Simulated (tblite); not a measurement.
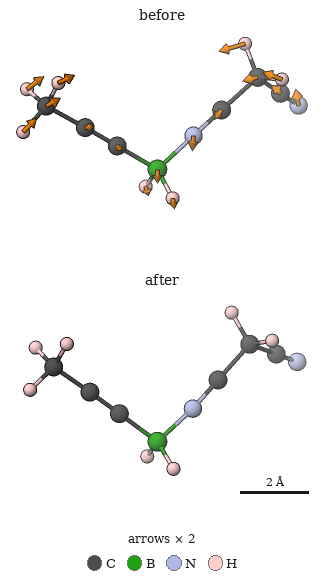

The structure of C6H7BN2 before (top) and after (bottom) a relaxation, at one scale. The orange arrows give the displacements, 2 times their true length.

Style: ball-and-stick. Shown at a tilt.

Method: GFN2-xTB geometry optimisation, gas phase in tblite 0.8.0. 

Describe what moved and what it gained.

Over 78 geometry steps the energy falls by 4.88 kcal/mol. An H atom moves most after the best rigid fit: 0.43 Å. Largest moves by element: H 0.43 Å, N 0.29 Å, C 0.27 Å, B 0.22 Å. Near-neighbour distances that change, for instance: C–C 1.474 → 1.442 Å, B–N 1.495 → 1.471 Å, C–H 1.115 → 1.090 Å, C–N 1.155 → 1.140 Å. Bond angles that change, for instance: H–B–H 107.3° → 113.4°, N–B–H 111.1° → 105.6°, H–C–H 114.4° → 109.1°.

The GFN2-xTB geometry optimisation behind this (16 atoms in its input) took 0.41 s (wall time) on one thread of Arm Neoverse V2, with a peak memory of 0.18 GiB. The host was shared with other jobs.
